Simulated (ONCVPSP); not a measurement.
# Sn: generating and testing an ONCV potential

Do these settings give a usable potential? It is generated, then checked for transferability, scattering, ghosts and hardness.

Method: ONCVPSP 4.0.1, PBE, scalar-relativistic.

## (1) Settings

Typed settings, in words:

- element: tin (Sn, Z = 50)
- type: optimised norm-conserving Vanderbilt (ONCV)
- frozen core: [Kr] 4d10
- valence charge: 4
- reference configuration: 5s2 5p2
- partial waves: 5s: rc 1.90 bohr, ncon 4, nbas 7, qcut 2.9 1/bohr, 1 projector; 5p: rc 2.85 bohr, ncon 4, nbas 9, qcut 3.5 1/bohr, 3 projectors, debl 2.1 Ha
- local potential: polynomial inside 1.35 bohr (lpopt 5, dvloc0 0 Ha)
- core correction: polynomial model core, fcfact 0.35

## (2) Generating the potential

Contents of Sn.dat:

```
# ATOM AND REFERENCE CONFIGURATION
# atsym  z   nc   nv     iexc    psfile
  Sn 50.00    9    2        4      upf
#
#   n    l    f
    1    0    2.00
    2    0    2.00
    2    1    6.00
    3    0    2.00
    3    1    6.00
    3    2   10.00
    4    0    2.00
    4    1    6.00
    4    2   10.00
    5    0    2.00
    5    1    2.00
#
# PSEUDOPOTENTIAL AND OPTIMIZATION
# lmax
    1
#
#   l,   rc,      ep,       ncon, nbas, qcut
    0    1.90    0.00    4    7    2.90
    1    2.85    0.00    4    9    3.50
#
# LOCAL POTENTIAL
# lloc, lpopt,  rc(5),   dvloc0
    4    5    1.35    0.00
#
# VANDERBILT-KLEINMAN-BYLANDER PROJECTORs
# l, nproj, debl
    0    1    3.90
    1    3    2.10
#
# MODEL CORE CHARGE
# icmod, fcfact, rcfact
    1    0.35    0.00
#
# LOG DERIVATIVE ANALYSIS
# epsh1, epsh2, depsh
   -2.00    5.00    0.02
#
# OUTPUT GRID
# rlmax, drl
    6.00    0.01
#
# TEST CONFIGURATIONS
# ncnf
    4
# nvcnf
#   n    l    f
    2
    5    0    2.00
    5    1    1.00
#
    2
    5    0    2.00
    5    1    0.00
#
    2
    5    0    1.00
    5    1    0.00
#
    2
    5    0    2.00
    5    1    1.50
#
```

Run with:

```sh
$ oncvpsp.x < Sn.dat > Sn.out
```

What the program wrote to Sn.out (without the consistency checks and plot data):

```text
ONCVPSP  (Optimized Norm-Conservinng Vanderbilt PSeudopotential)
scalar-relativistic version 4.0.1

#   n    l    f        energy (Ha)
    1    0    2.00    -1.0662547E+03
    2    0    2.00    -1.6096598E+02
    2    1    6.00    -1.4449653E+02
    3    0    2.00    -3.1062333E+01
    3    1    6.00    -2.5680795E+01
    3    2   10.00    -1.7397997E+01
    4    0    2.00    -4.9218508E+00
    4    1    6.00    -3.2964217E+00
    4    2   10.00    -9.4956597E-01
    5    0    2.00    -3.8767815E-01
    5    1    2.00    -1.3576403E-01

Reference configufation results
  iterations    25
  all-electron total energy (Ha)   -6.17720227D+03

Begin loop to  construct optimized pseudo wave functions
and semi-local pseudopoentials for all angular momenta

Calculating optimized projector #   1

 for l=   0

    Fraction of norm inside rc  0.299934
    Optimizing pswf for qcut=   2.91 a_B^-1,  ecut=   4.23 Ha
    Residual kinetic energy error=  8.33D-03 Ha

    Energy error per electron        Cutoff
         Ha          eV             Ha
         0.01000     0.27211        4.03
         0.00100     0.02721       11.78
         0.00010     0.00272       26.71
         0.00001     0.00027       32.18

   Wellstate for l =  1  n =  7
     eigenvalue =   1.9642
     asymptotic potential =   2.4642
     half-point radius =  4.4928

   Wellstate for l =  1  n =  9
     eigenvalue =   4.0642
     asymptotic potential =   4.5642
     half-point radius =  5.1051

Calculating optimized projector #   1

 for l=   1

    Fraction of norm inside rc  0.442949
    Optimizing pswf for qcut=   3.51 a_B^-1,  ecut=   6.14 Ha
    Residual kinetic energy error=  2.97D-05 Ha

    Energy error per electron        Cutoff
         Ha          eV             Ha
         0.01000     0.27211        1.23
         0.00100     0.02721        3.44
         0.00010     0.00272        5.31
         0.00001     0.00027       13.84

Calculating optimized projector #   2

 for l=   1

    Fraction of norm inside rc  0.234603
    Optimizing pswf for qcut=   3.51 a_B^-1,  ecut=   6.14 Ha
    Residual kinetic energy error=  2.16D-03 Ha

    Energy error per electron        Cutoff
         Ha          eV             Ha
         0.01000     0.27211        5.18
         0.00100     0.02721        7.15
         0.00010     0.00272       27.61
         0.00001     0.00027       42.06

Calculating optimized projector #   3

 for l=   1

    Fraction of norm inside rc  0.141189
    Optimizing pswf for qcut=   3.51 a_B^-1,  ecut=   6.14 Ha
    Residual kinetic energy error=  7.06D-02 Ha

    Energy error per electron        Cutoff
         Ha          eV             Ha
         0.01000     0.27211        7.80
         0.00100     0.02721       20.25
         0.00010     0.00272       47.31
         0.00001     0.00027       53.29

Construct Vanderbilt / Kleinmman-Bylander projectors

B matrix Hermiticity error, ll=   1
   1   2   -8.8478E-05
   1   3   -8.8936E-05
   2   3   -1.3513E-04

  Orthonormal projector coefficients  7.8814E+00  2.1283E+00  3.7916E-01

Model core correction analysis
  based on d2Exc/dn_idn_j

d2excae - all-electron derivatives

   -2.171269D-02   -1.290563D-02
   -1.403421D-02   -9.318909D-03

d2excps - pseudofunction derivatives with no core correction

   -3.338798D-02   -1.722305D-02
   -1.863520D-02   -1.088185D-02

rms 2nd derivative error    6.681402E-03

Polynomial model core charge

d2excps - pseudofunction derivatives with core correction

   -2.218482D-02   -1.294187D-02
   -1.407104D-02   -9.193212D-03

rms 2nd derivative error    2.456525E-04

Pseudoatom total energy   -3.448104

Diagnostic tests using Vanderbilt-Kleinman-Bylander pseudopotentials
  1 or more projectors used as specified by nproj input data

   l    rcore       rmatch      e in        delta e   norm test  slope test

   0   1.9015022   1.9592359  -0.3876781  -0.0000014   1.0000006   0.9999554

   1   2.8560086   2.9427232  -0.1357640  -0.0000003   1.0000190   1.0000257
   1   2.8560086   2.9427232   1.9642360   0.0000232   1.0001351   1.0001351
   1   2.8560086   2.9427232   4.0642360   0.0000008   1.0004469   1.0004469

 Testing for bound ghosts
   n   l    E NL Schr. Eq   E Basis Diag.   E Cutoff

       0                       -4.055693     34.46  WARNING - GHOST(-)
   1   0       -0.387680       -0.382768     34.46

   2   1       -0.135764       -0.134042     61.16

 Testing for highly-localized positive-energy ghosts
       l    <radius>/rc     E Basis Diag.   E Cutoff

       1        0.237799        4.532283     61.16  WARNING - GHOST(+)

Test configuration 0

   n   l     f        eae           eps        diff
   1   0  2.0000-1066.25467375
   2   0  2.0000 -160.96597558
   2   1  6.0000 -144.49652697
   3   0  2.0000  -31.06233310
   3   1  6.0000  -25.68079503
   3   2 10.0000  -17.39799707
   4   0  2.0000   -4.92185075
   4   1  6.0000   -3.29642165
   4   2 10.0000   -0.94956597
   5   0  2.0000   -0.38767815   -0.38767951   -1.37D-06
   5   1  2.0000   -0.13576403   -0.13576431   -2.80D-07

    Total energies and differences
      AE_ref= -6.17720227D+03  AE_tst= -6.17720227D+03  dif=  0.00D+00
      PS_ref= -3.44810426D+00  PS_tst= -3.44810426D+00  dif=  1.78D-15
      PSP excitation error= -1.78D-15

Test configuration 1

   n   l     f        eae           eps        diff
   1   0  2.0000-1066.55068153
   2   0  2.0000 -161.26053810
   2   1  6.0000 -144.79125816
   3   0  2.0000  -31.35649982
   3   1  6.0000  -25.97497354
   3   2 10.0000  -17.69213282
   4   0  2.0000   -5.21546190
   4   1  6.0000   -3.59004514
   4   2 10.0000   -1.24234697
   5   0  2.0000   -0.65457098   -0.65606575   -1.49D-03
   5   1  1.0000   -0.37688501   -0.37779708   -9.12D-04

    Total energies and differences
      AE_ref= -6.17720227D+03  AE_tst= -6.17694963D+03  dif=  2.53D-01
      PS_ref= -3.44810426D+00  PS_tst= -3.19508058D+00  dif=  2.53D-01
      PSP excitation error= -3.81D-04

Test configuration 2

   n   l     f        eae           eps        diff
   1   0  2.0000-1066.90399174
   2   0  2.0000 -161.61071842
   2   1  6.0000 -145.14177741
   3   0  2.0000  -31.70583312
   3   1  6.0000  -26.32432809
   3   2 10.0000  -18.04140377
   4   0  2.0000   -5.56333951
   4   1  6.0000   -3.93780369
   4   2 10.0000   -1.58788824
   5   0  2.0000   -0.95884427   -0.96460528   -5.76D-03

    Total energies and differences
      AE_ref= -6.17720227D+03  AE_tst= -6.17643687D+03  dif=  7.65D-01
      PS_ref= -3.44810426D+00  PS_tst= -2.67990544D+00  dif=  7.68D-01
      PSP excitation error= -2.79D-03

Test configuration 3

   n   l     f        eae           eps        diff
   1   0  2.0000-1067.35626714
   2   0  2.0000 -162.05694049
   2   1  6.0000 -145.58836272
   3   0  2.0000  -32.15155356
   3   1  6.0000  -26.77004380
   3   2 10.0000  -18.48691268
   4   0  2.0000   -6.00630796
   4   1  6.0000   -4.38002415
   4   2 10.0000   -2.02354475
   5   0  1.0000   -1.32156155   -1.33630805   -1.47D-02

    Total energies and differences
      AE_ref= -6.17720227D+03  AE_tst= -6.17529867D+03  dif=  1.90D+00
      PS_ref= -3.44810426D+00  PS_tst= -1.53144177D+00  dif=  1.92D+00
      PSP excitation error= -1.31D-02

Test configuration 4

   n   l     f        eae           eps        diff
   1   0  2.0000-1066.39438291
   2   0  2.0000 -161.10515319
   2   1  6.0000 -144.63576922
   3   0  2.0000  -31.20136348
   3   1  6.0000  -25.81983017
   3   2 10.0000  -17.53701569
   4   0  2.0000   -5.06069916
   4   1  6.0000   -3.43528639
   4   2 10.0000   -1.08815331
   5   0  2.0000   -0.51537620   -0.51586123   -4.85D-04
   5   1  1.5000   -0.25090193   -0.25115701   -2.55D-04

    Total energies and differences
      AE_ref= -6.17720227D+03  AE_tst= -6.17710614D+03  dif=  9.61D-02
      PS_ref= -3.44810426D+00  PS_tst= -3.35189699D+00  dif=  9.62D-02
      PSP excitation error= -7.31D-05
```

Run time: 3.1 s. Hardware: 1 thread, shared host.

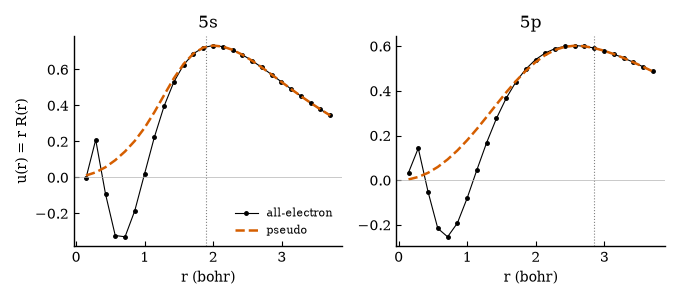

All-electron and pseudo partial waves (5s, 5p), with the matching radii dotted. The curves join 26 sampled radii, too few to resolve the innermost nodes.

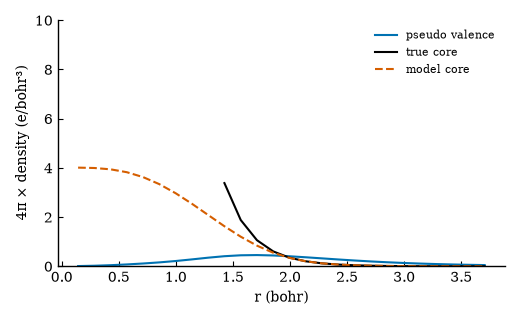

Valence density, true core and model core. The true core is left out near the nucleus, where the program caps it.

## (3) The configuration tests of the same run

Excitation and ionisation energies from 5s2 5p2, with the error of the potential.

```csv
valence configuration,charge,ΔE all-electron (eV),error AE − PS (meV)
5s2 5p1,+1,6.875,-10
5s2 5p0,+2,20.828,-76
5s1 5p0,+3,51.799,-356
5s2 5p1.5,+0.5,2.616,-2.0
```

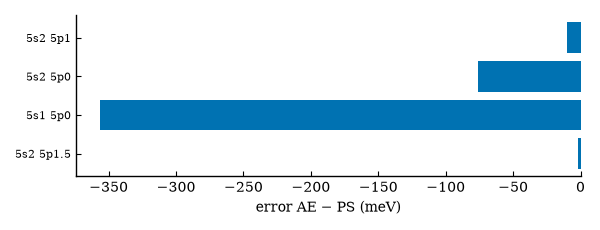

Error of the potential in each test configuration.

## (4) Logarithmic derivatives

Taken from the files of the generation run. The phase is arctan(r·R′/R) of the radial function R, unwrapped, with energies in Ha. A pole is an energy at which the radial function vanishes at the test radius. The pseudo phase is shifted by a multiple of π to meet the all-electron one at the reference energy. Levels narrower than the energy grid can be missing from the poles. The last column is the largest difference on the grid between −0.5 and +0.5 Ha.

```tsv
channel	radius (bohr)	reference (Ha)	poles AE	poles PS	window around the reference with phases within 0.05 rad (Ha)	largest difference near zero (rad)
s	1.92	-0.39	2.23	1.79	below 1.9	0.008
p	2.89	-0.14	0.56, 3.91	0.56, 3.91	the whole range	0.000
```

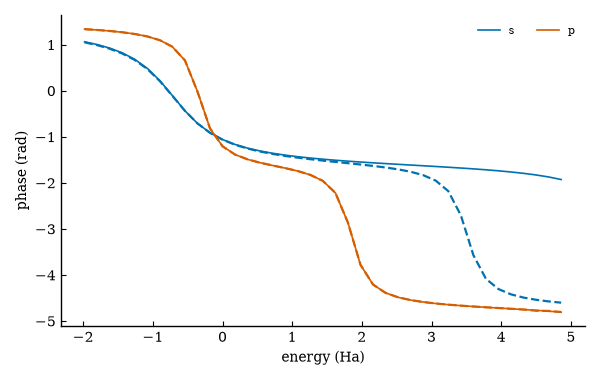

Phases by channel: all-electron solid, pseudo dashed.

## (5) Plane-wave cutoff and ghosts

From the same output: the cutoffs (Ha) at which the residual kinetic energy of the hardest occupied pseudo-wave falls to 1 and 0.1 mHa per electron are 12 Ha and 27 Ha.

The program's own ghost test: GHOST(-) flagged for s at -110.4 eV; GHOST(+) flagged for p at 123.3 eV.

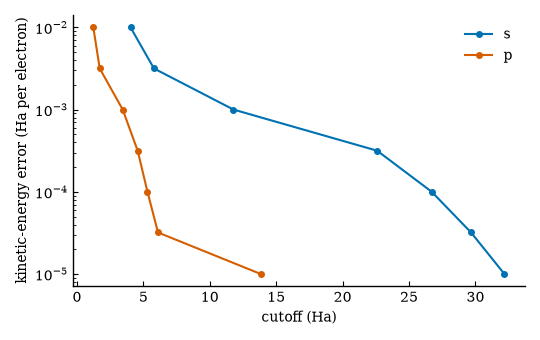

Convergence profile of the first projector's wave in each channel.

## (6) Summary of results

```
                                                quantity                  value
  cutoffs for 1 and 0.1 mHa per electron, occupied waves        12 Ha and 27 Ha
                                            bound ghosts        s at -110.36 eV
                                          GHOST(+) flags            p at 123 eV
                            largest test error (AE − PS)  -356 meV, for 5s1 5p0
largest phase difference near zero energy, channels read              0.008 rad
 rms error of d²Exc/dn², without and with the model core      6.68 and 0.25 mHa
```

**Reading.** A bound ghost (s) makes it unfit for use: electrons can fall into a state that the atom doesn't have. The worst unpolarised test, 5s1 5p0, is off by 356 meV on 51.8 eV; by total energies transferability rates as poor. That test lies far up in energy; among those under 40 eV, nearer to bonding, the largest error is 76 meV. The potential is soft on the atom at that tolerance: the looser tolerance needs 12 Ha. At the looser tolerance the 5s wave is the slowest; 5p needs 3 Ha. Near zero energy the phases of the channels with partial waves agree within 0.008 rad. The program also flags highly localised states, GHOST(+) (p).
